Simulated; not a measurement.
## Geometry relaxation of I

System: I (P6/mmm, 3 atoms in the cell).
Method: DFT, PBE, plane waves, PAW.

The run did not end well. Figures and captions count atoms from 1; the log counts them from 0 in places.

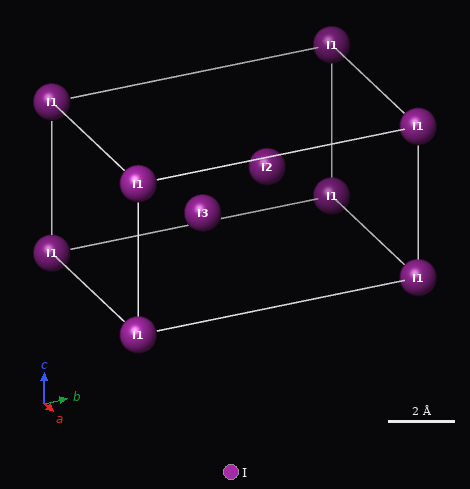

*The structure as given in the input (ball-and-stick view of the cell of the calculation, seen slightly off an axis; atoms are numbered from 1 in the order of the input).*

## Input file
```yaml
crystal:
  lattice:
    - [11.77193038, 0.0, 0.0]
    - [-5.88596519, 10.19479076, 0.0]
    - [0.0, 0.0, 4.76265311]
  atoms:
    - { symbol: I, position: [0.0, 0.0, 0.0] }
    - { symbol: I, position: [0.3333333333, 0.6666666667, 0.5] }
    - { symbol: I, position: [0.6666666667, 0.3333333333, 0.5] }
kpoints:
  mp_grid: { grid: [6, 6, 9] }
scf:
  occupations: { method: fermi_dirac, width: 0.1 }
  max_iter: 75
hamiltonian:
  xc: pbe
  pseudopotentials: { kind: paw }
output:
  forces: true
  stress: true
relax:
  f_tol: 0.005
  max_steps: 30
  cell: { stress_tol: 0.35, fix: [volume] }
```

Launched with:
```bash
dft run input.yaml --threads 1 --pin off --max-ram 3072MiB --backend cpu --events-out ev --progress --plain --runs-dir out
```

## What the program printed
```
The last accepted step is kept in [file] (removed where the run ends without a failure and the disk answers)
Engine: dft, aarch64-unknown-linux-gnu
Pseudopotentials: kind: paw
Pseudopotential: I, paw, valence charge 17, recommended cutoff 420 eV (normal), I.paw
Functional definition: PBE
  parameter kappa = 0.804
  parameter beta = 0.06672455060314922
  exchange = pbe_x(kappa = kappa, mu = beta*pi^2/3)
  correlation = pbe_c(beta = beta)
Crystal: 3 atoms, lattice volume = 571.577 Å³
Basis set: ecut = 420 eV, 11127 PW (Γ), exchange–correlation on 160×160×64 points (8 copies of the dense FFT grid, shifted against one another)
Bands: 31, of which v1, the nominal top of the filled ones, is band 26 counted from 1 (25 counted from 0)
Symmetry: 24 space group operations
Space group: P6/mmm (ITA 191), of the structure as read, at distance tolerance 8.3e-5 Å
k-points: 35 of 324
Non-local potential: I, projectors of the file, l = 0: 2, l = 1: 2, l = 2: 2, l = 3: 2
PAW form: soft (Blöchl's): semilocal exchange-correlation on the pseudo side does not see the compensation charge
PAW one-centre angular grid: I, 590 points (default); XC on 64 Gauss nodes
Initial density: superposition of atomic densities (neutral atoms: chi_scale 0, normalization atom), corrected by the library's trained network
Initial wavefunctions: pseudopotential atomic-orbital guess
Functional: x = pbe(κ = 0.804, μ = 0.2195149727645171), c = pbe(β = 0.06672455060314922)
SCF iter   1: F=—  HF=-22535.253404 eV  |F-HF|=—  |Δ(HF+E_count)|=         —  Δρ=9.99e-4  dr2=7.68e-3  ethr=1.77e-3  ⟨swp⟩=8.7  Hψ=4902  notcnv=0
preconditioner: auto → LDOS  [metal: Δε(μ)=0.089 eV  Ē_g=9.087 eV  σ=0.100 eV  W_gap=0.22  n_scr=68 (ndim 8)  ℏωp=7.1 eV  f_vac=0.647  D(μ)=21.04/eV (n_scr^D=146)  β→1.0]
SCF iter   2: F=—  HF=-22535.254005 eV  |F-HF|=—  |Δ(HF+E_count)|=   6.02e-4  Δρ=1.44e-3  dr2=1.19e-2  ethr=1.51e-5  ⟨swp⟩=2.0  Hψ=2448  notcnv=0
SCF iter   3: F=—  HF=-22535.251764 eV  |F-HF|=—  |Δ(HF+E_count)|=   2.24e-3  Δρ=1.80e-4  dr2=2.84e-4  ethr=1.51e-5  ⟨swp⟩=2.3  Hψ=1564  notcnv=0
SCF iter   4: F=—  HF=-22535.251761 eV  |F-HF|=—  |Δ(HF+E_count)|=   2.95e-6  Δρ=1.49e-4  dr2=7.16e-5  ethr=5.58e-7  ⟨swp⟩=2.0  Hψ=2030  notcnv=0
SCF iter   5: F=—  HF=-22535.251744 eV  |F-HF|=—  |Δ(HF+E_count)|=   1.75e-5  Δρ=2.90e-5  dr2=5.33e-6  ethr=1.40e-7  ⟨swp⟩=2.0  Hψ=2016  notcnv=0
SCF iter   6: F=—  HF=-22535.251742 eV  |F-HF|=—  |Δ(HF+E_count)|=   1.73e-6  Δρ=1.12e-5  dr2=9.11e-7  ethr=1.04e-8  ⟨swp⟩=3.0  Hψ=2137  notcnv=0
SCF iter   7: F=—  HF=-22535.251742 eV  |F-HF|=—  |Δ(HF+E_count)|=   8.16e-8  Δρ=8.41e-6  dr2=5.19e-7  ethr=1.79e-9  ⟨swp⟩=2.1  Hψ=1379  notcnv=0
SCF iter   8: F=-22535.251742 eV  HF=-22535.251742 eV  |F-HF|=4.49e-9  |Δ(HF+E_count)|=   8.42e-8  Δρ=1.23e-6  dr2=7.72e-9  ethr=1.96e-10  ⟨swp⟩=3.2  Hψ=4234  notcnv=0
SCF 1 converged in 8 iterations: F = -22535.251742 eV  dr2 = 7.72e-9
  greatest PAW one-centre occupation: 0.999 electrons in one spin orbital (limit 2), on the I atom at site 0 (counted from 0), in its partial waves of l = 2
relax step   1: F+E_penalty+E_count = -22535.25174176 eV  Δ(F+E_penalty+E_count) = +0.000e0 eV  max|allowed force component| = 5.647e-21 eV/Å  Δτ_max = 0.0000 Å  P = -0.224 GPa  Ω = 571.577 Å³  fix = [volume]  reactions: volume -0.224 GPa  (8 SCF iters, dr2 threshold 1.00e-7 eV, accepted)
Basis set: ecut = 420 eV, 11211 PW (Γ), exchange–correlation on 160×160×64 points (8 copies of the dense FFT grid, shifted against one another)
Initial density: handed on by an earlier stage of this run
Initial wavefunctions: those handed on with the density
iter 1 solved again at ethr=1.42e-6 eV; its pass at ethr=3.10e-3 eV (dr2=7.22e-4 eV) is discarded
SCF iter   1: F=—  HF=-22535.266831 eV  |F-HF|=—  |Δ(HF+E_count)|=         —  Δρ=2.91e-4  dr2=5.73e-4  ethr=1.42e-6  ⟨swp⟩=2.0  Hψ=6279  notcnv=0
preconditioner: auto → LDOS  [metal: Δε(μ)=0.123 eV  Ē_g=8.448 eV  σ=0.100 eV  W_gap=0.27  n_scr=68 (ndim 8)  ℏωp=7.1 eV  f_vac=0.645  D(μ)=20.17/eV (n_scr^D=146)  β→1.0]
SCF iter   2: F=—  HF=-22535.266919 eV  |F-HF|=—  |Δ(HF+E_count)|=   8.77e-5  Δρ=4.28e-4  dr2=1.09e-3  ethr=1.12e-6  ⟨swp⟩=2.0  Hψ=1505  notcnv=0
SCF iter   3: F=—  HF=-22535.266734 eV  |F-HF|=—  |Δ(HF+E_count)|=   1.84e-4  Δρ=1.32e-4  dr2=9.87e-5  ethr=1.12e-6  ⟨swp⟩=1.0  Hψ=1085  notcnv=0
SCF iter   4: F=—  HF=-22535.266762 eV  |F-HF|=—  |Δ(HF+E_count)|=   2.74e-5  Δρ=1.05e-5  dr2=9.89e-7  ethr=1.94e-7  ⟨swp⟩=2.2  Hψ=1315  notcnv=0
SCF iter   5: F=-22535.266762 eV  HF=-22535.266762 eV  |F-HF|=5.99e-8  |Δ(HF+E_count)|=   4.41e-7  Δρ=3.93e-6  dr2=1.27e-7  ethr=5.88e-10  ⟨swp⟩=4.2  Hψ=3875  notcnv=0
SCF 2 converged in 5 iterations: F = -22535.266762 eV  dr2 = 1.27e-7
relax step   2: F+E_penalty+E_count = -22535.26676205 eV  Δ(F+E_penalty+E_count) = -1.502e-2 eV  max|allowed force component| = 1.016e-20 eV/Å  Δτ_max = 0.0000 Å  P = -0.236 GPa  Ω = 571.577 Å³  energy of the carried Pulay correction = +4.168e-6 eV  fix = [volume]  reactions: volume -0.236 GPa  (5 SCF iters, dr2 threshold 3.00e-7 eV, accepted)
Basis set: ecut = 420 eV, 11229 PW (Γ), exchange–correlation on 160×160×64 points (8 copies of the dense FFT grid, shifted against one another)
iter 1 solved again at ethr=7.15e-5 eV; its pass at ethr=3.10e-3 eV (dr2=3.65e-2 eV) is discarded
SCF iter   1: F=—  HF=-22535.420364 eV  |F-HF|=—  |Δ(HF+E_count)|=         —  Δρ=2.31e-3  dr2=3.56e-2  ethr=7.15e-5  ⟨swp⟩=1.3  Hψ=6819  notcnv=0
preconditioner: auto → LDOS  [metal: Δε(μ)=0.203 eV  Ē_g=8.517 eV  σ=0.100 eV  W_gap=0.46  n_scr=62 (ndim 8)  ℏωp=7.1 eV  f_vac=0.644  D(μ)=16.50/eV (n_scr^D=128)  β→1.0]
SCF iter   2: F=—  HF=-22535.422097 eV  |F-HF|=—  |Δ(HF+E_count)|=   1.73e-3  Δρ=2.88e-3  dr2=4.77e-2  ethr=6.99e-5  ⟨swp⟩=2.1  Hψ=1647  notcnv=0
SCF iter   3: F=—  HF=-22535.413045 eV  |F-HF|=—  |Δ(HF+E_count)|=   9.05e-3  Δρ=4.90e-4  dr2=1.20e-3  ethr=6.99e-5  ⟨swp⟩=2.0  Hψ=1225  notcnv=0
SCF iter   4: F=—  HF=-22535.413054 eV  |F-HF|=—  |Δ(HF+E_count)|=   9.69e-6  Δρ=5.67e-5  dr2=2.54e-5  ethr=2.36e-6  ⟨swp⟩=2.0  Hψ=1484  notcnv=0
SCF iter   5: F=—  HF=-22535.413108 eV  |F-HF|=—  |Δ(HF+E_count)|=   5.39e-5  Δρ=1.65e-5  dr2=1.74e-6  ethr=4.99e-8  ⟨swp⟩=2.5  Hψ=2018  notcnv=0
SCF iter   6: F=-22535.413108 eV  HF=-22535.413108 eV  |F-HF|=9.61e-8  |Δ(HF+E_count)|=   2.96e-7  Δρ=7.01e-6  dr2=2.59e-7  ethr=5.88e-10  ⟨swp⟩=5.0  Hψ=3819  notcnv=0
SCF 3 converged in 6 iterations: F = -22535.413108 eV  dr2 = 2.59e-7
relax step   3: F+E_penalty+E_count = -22535.41310834 eV  Δ(F+E_penalty+E_count) = -1.463e-1 eV  max|allowed force component| = 1.129e-21 eV/Å  Δτ_max = 0.0000 Å  P = -0.345 GPa  Ω = 571.577 Å³  energy of the carried Pulay correction = +3.510e-5 eV  fix = [volume]  reactions: volume -0.345 GPa  (6 SCF iters, dr2 threshold 3.00e-7 eV, accepted)
Basis set: ecut = 420 eV, 11133 PW (Γ), exchange–correlation on 160×160×64 points (8 copies of the dense FFT grid, shifted against one another)
iter 1 solved again at ethr=7.66e-5 eV; its pass at ethr=3.10e-3 eV (dr2=3.91e-2 eV) is discarded
SCF iter   1: F=—  HF=-22535.642180 eV  |F-HF|=—  |Δ(HF+E_count)|=         —  Δρ=2.37e-3  dr2=3.71e-2  ethr=7.66e-5  ⟨swp⟩=1.3  Hψ=6573  notcnv=0
preconditioner: auto → LDOS  [insulator: Δε(μ)=0.264 eV  Ē_g=8.611 eV  σ=0.100 eV  W_gap=0.58  n_scr=62 (ndim 8)  ℏωp=7.1 eV  f_vac=0.646  D(μ)=13.40/eV (n_scr^D=80)  ε∞_Penn≈1.7  β→1.0]
SCF iter   2: F=—  HF=-22535.639199 eV  |F-HF|=—  |Δ(HF+E_count)|=   2.98e-3  Δρ=2.34e-3  dr2=3.04e-2  ethr=7.28e-5  ⟨swp⟩=2.1  Hψ=1647  notcnv=0
SCF iter   3: F=—  HF=-22535.633365 eV  |F-HF|=—  |Δ(HF+E_count)|=   5.83e-3  Δρ=1.08e-4  dr2=1.14e-4  ethr=5.97e-5  ⟨swp⟩=2.8  Hψ=1561  notcnv=0
SCF iter   4: F=—  HF=-22535.633491 eV  |F-HF|=—  |Δ(HF+E_count)|=   1.26e-4  Δρ=3.25e-5  dr2=4.74e-6  ethr=2.23e-7  ⟨swp⟩=2.5  Hψ=1647  notcnv=0
SCF iter   5: F=—  HF=-22535.633489 eV  |F-HF|=—  |Δ(HF+E_count)|=   1.04e-6  Δρ=1.25e-5  dr2=8.40e-7  ethr=5.88e-10  ⟨swp⟩=5.0  Hψ=4425  notcnv=0
SCF iter   6: F=-22535.633490 eV  HF=-22535.633490 eV  |F-HF|=5.41e-9  |Δ(HF+E_count)|=   1.76e-7  Δρ=2.28e-6  dr2=3.71e-8  ethr=5.88e-10  ⟨swp⟩=4.5  Hψ=3556  notcnv=0
SCF 4 converged in 6 iterations: F = -22535.633490 eV  dr2 = 3.71e-8
relax step   4: F+E_penalty+E_count = -22535.63348967 eV  Δ(F+E_penalty+E_count) = -2.204e-1 eV  max|allowed force component| = 7.059e-22 eV/Å  Δτ_max = 0.0000 Å  P = -0.490 GPa  Ω = 571.577 Å³  energy of the carried Pulay correction = +6.540e-5 eV  fix = [volume]  reactions: volume -0.490 GPa  (6 SCF iters, dr2 threshold 3.00e-7 eV, accepted)
Basis set: ecut = 420 eV, 11185 PW (Γ), exchange–correlation on 160×160×64 points (8 copies of the dense FFT grid, shifted against one another)
iter 1 solved again at ethr=5.19e-5 eV; its pass at ethr=3.10e-3 eV (dr2=2.65e-2 eV) is discarded
SCF iter   1: F=—  HF=-22535.948417 eV  |F-HF|=—  |Δ(HF+E_count)|=         —  Δρ=1.96e-3  dr2=2.48e-2  ethr=5.19e-5  ⟨swp⟩=1.3  Hψ=6611  notcnv=0
preconditioner: auto → LDOS  [insulator: Δε(μ)=0.345 eV  Ē_g=8.729 eV  σ=0.100 eV  W_gap=0.67  n_scr=50 (ndim 8)  ℏωp=7.1 eV  f_vac=0.650  D(μ)=10.66/eV (n_scr^D=62)  ε∞_Penn≈1.7  β→1.0]
SCF iter   2: F=—  HF=-22535.942952 eV  |F-HF|=—  |Δ(HF+E_count)|=   5.47e-3  Δρ=1.27e-3  dr2=8.37e-3  ethr=4.86e-5  ⟨swp⟩=2.0  Hψ=1646  notcnv=0
SCF iter   3: F=—  HF=-22535.941504 eV  |F-HF|=—  |Δ(HF+E_count)|=   1.45e-3  Δρ=9.65e-5  dr2=7.40e-5  ethr=1.64e-5  ⟨swp⟩=2.0  Hψ=1642  notcnv=0
SCF iter   4: F=—  HF=-22535.941607 eV  |F-HF|=—  |Δ(HF+E_count)|=   1.04e-4  Δρ=2.95e-5  dr2=5.98e-6  ethr=1.45e-7  ⟨swp⟩=2.0  Hψ=1630  notcnv=0
SCF iter   5: F=—  HF=-22535.941606 eV  |F-HF|=—  |Δ(HF+E_count)|=   1.36e-6  Δρ=9.23e-6  dr2=5.68e-7  ethr=1.17e-8  ⟨swp⟩=2.0  Hψ=2009  notcnv=0
SCF iter   6: F=-22535.941606 eV  HF=-22535.941606 eV  |F-HF|=7.76e-9  |Δ(HF+E_count)|=   9.21e-8  Δρ=1.83e-6  dr2=3.05e-8  ethr=5.88e-10  ⟨swp⟩=4.2  Hψ=3494  notcnv=0
SCF 5 converged in 6 iterations: F = -22535.941606 eV  dr2 = 3.05e-8
relax step   5: F+E_penalty+E_count = -22535.94160608 eV  Δ(F+E_penalty+E_count) = -3.081e-1 eV  max|allowed force component| = 9.411e-23 eV/Å  Δτ_max = 0.0000 Å  P = -0.660 GPa  Ω = 571.577 Å³  energy of the carried Pulay correction = +9.470e-5 eV  fix = [volume]  reactions: volume -0.660 GPa  (6 SCF iters, dr2 threshold 3.00e-7 eV, accepted)
```

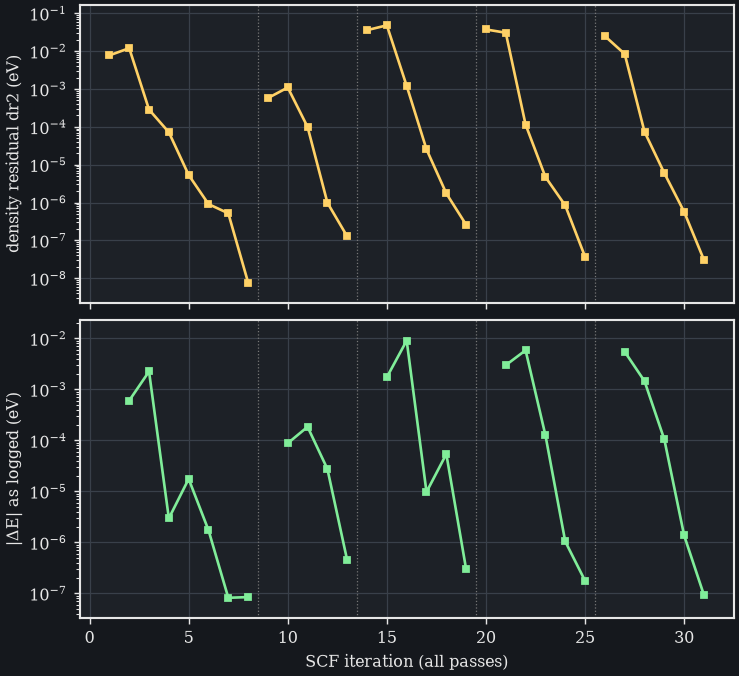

*Convergence of the self-consistent field: density residual dr2 and size of the energy change against the SCF iteration. The dotted lines part the SCF passes of the relaxation: geometry steps, rejected trials and re-solves on a re-selected basis.*

The 5 passes take 5 to 8 iterations each, 31 in all.

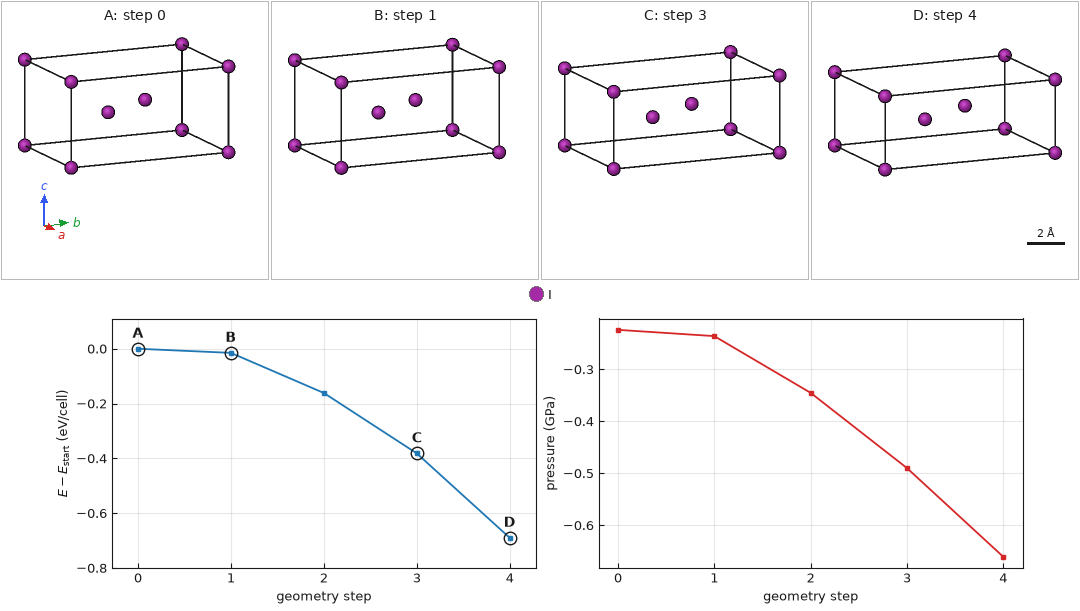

*Frames of the relaxation (ball-and-stick view of the cell of the calculation, seen slightly off an axis) above the curves, on which the letters mark them (the first geometry is step 0 here and step 1 in the log).*

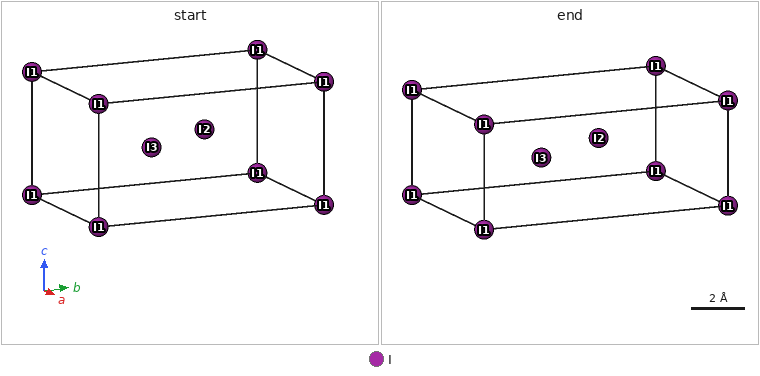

*Before (left) and after (right) the relaxation, at one scale (ball-and-stick view of the cell of the calculation, seen slightly off an axis).*

The run was cut off at its time limit before the relaxation converged, so the last structure is only a point on the way. The atoms keep their places relative to the cell (all moves are under 0.005 Å). The drawn cell changes at constant volume: a = b 11.772 → 12.738 Å (+8.2 %), c 4.763 → 4.068 Å (−14.6 %). The space group stays P6/mmm (No. 191). After 4 geometry steps the energy has fallen by 0.690 eV per cell of the calculation. All forces vanish by symmetry, so only the cell relaxes. Pressure: −0.22 GPa at the start and −0.66 GPa at the end. (Atoms are counted from 1 in the order of the input.)

```
Basis set: ecut = 420 eV, 11161 PW (Γ), exchange–correlation on 160×160×64 points (8 copies of the dense FFT grid, shifted against one another)
```

## Trajectory as extended XYZ (Å, eV, eV/Å), 5 frames, from step=1 to step=5
```
3
Lattice="11.7719 0.0000 0.0000 -5.8860 10.1948 0.0000 0.0000 0.0000 4.7627" Properties=species:S:1:pos:R:3:forces:R:3 step=1 energy=-22535.25174 pressure_GPa=-0.22
I     0.0000    0.0000    0.0000    0.0000   0.0000   0.0000
I     0.0000    6.7965    2.3813    0.0000   0.0000   0.0000
I     5.8860    3.3983    2.3813    0.0000   0.0000   0.0000
3
Lattice="11.8102 0.0000 0.0000 -5.9051 10.2279 0.0000 0.0000 0.0000 4.7318" Properties=species:S:1:pos:R:3:forces:R:3 step=2 energy=-22535.26676 pressure_GPa=-0.24
I     0.0000    0.0000    0.0000    0.0000   0.0000   0.0000
I     0.0000    6.8186    2.3659    0.0000   0.0000   0.0000
I     5.9051    3.4093    2.3659    0.0000   0.0000   0.0000
3
Lattice="12.1062 0.0000 0.0000 -6.0531 10.4843 0.0000 0.0000 0.0000 4.5033" Properties=species:S:1:pos:R:3:forces:R:3 step=3 energy=-22535.41311 pressure_GPa=-0.35
I     0.0000    0.0000    0.0000    0.0000   0.0000   0.0000
I     0.0000    6.9895    2.2516    0.0000   0.0000   0.0000
I     6.0531    3.4948    2.2516    0.0000   0.0000   0.0000
3
Lattice="12.4169 0.0000 0.0000 -6.2084 10.7533 0.0000 0.0000 0.0000 4.2807" Properties=species:S:1:pos:R:3:forces:R:3 step=4 energy=-22535.63349 pressure_GPa=-0.49
I     0.0000    0.0000    0.0000    0.0000   0.0000   0.0000
I     0.0000    7.1689    2.1404    0.0000   0.0000   0.0000
I     6.2084    3.5844    2.1404    0.0000   0.0000   0.0000
3
Lattice="12.7375 0.0000 0.0000 -6.3688 11.0310 0.0000 0.0000 0.0000 4.0679" Properties=species:S:1:pos:R:3:forces:R:3 step=5 energy=-22535.94161 pressure_GPa=-0.66
I     0.0000    0.0000    0.0000    0.0000   0.0000   0.0000
I     0.0000    7.3540    2.0340    0.0000   0.0000   0.0000
I     6.3688    3.6770    2.0340    0.0000   0.0000   0.0000
```

## What the run reported

| quantity | value |
| --- | --- |
| outcome | stopped at the time limit |
| space group (tolerance 0.01 Å) | P6/mmm (191) |
| final cell | a = 12.738 Å, b = 12.738 Å, c = 4.068 Å, α = 90.00°, β = 90.00°, γ = 120.00° |
| hardware | 1 thread of Arm Neoverse V1, 24 GiB of memory available, shared host |
| wall time | 2.1 min |
| peak memory | 0.85 GiB |

## What went wrong

This input holds a deliberate fault: a lattice typed in bohr (`crystal.lattice`). Numbers in bohr are read as ångström, so the cell is 1.89 times too large and the atoms hardly bond. The run was cut off by its time limit, so the output is incomplete.
